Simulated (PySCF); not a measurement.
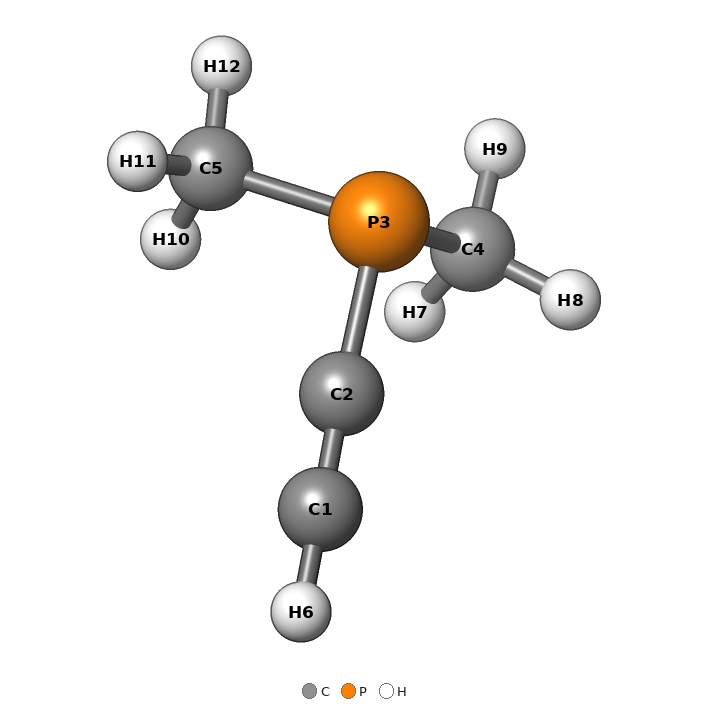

The computed structure is the end point of a PBE0-D3(BJ)/def2-SVP optimisation. No frequency run is at hand to confirm it as a minimum. Method: B3LYP/pcJ-1 indirect spin-spin coupling, non-relativistic, gas phase (PySCF 2.14.0). Isotopes: 13C, 1H, 31P.

Give the spin–spin coupling constants of these pairs, with the number of bonds between them: P3/C5, P3/C4, C1/P3, P3/H9, P3/H7, P3/H6.

```tsv
pair	bonds apart	J (Hz)
P3, C5	1	−21.7
P3, C4	1	−21.7
C1, P3	2	−5.9
P3, H9	2	24.0
P3, H7	2	1.0
P3, H6	3	−3.5
```

Time and hardware: the B3LYP/pcJ-1 indirect spin-spin coupling run behind this (12 atoms in its input) needed 20 s on one thread of Arm Neoverse V2, with a peak memory of 0.92 GiB. The host was shared with other jobs, which can slow a run.
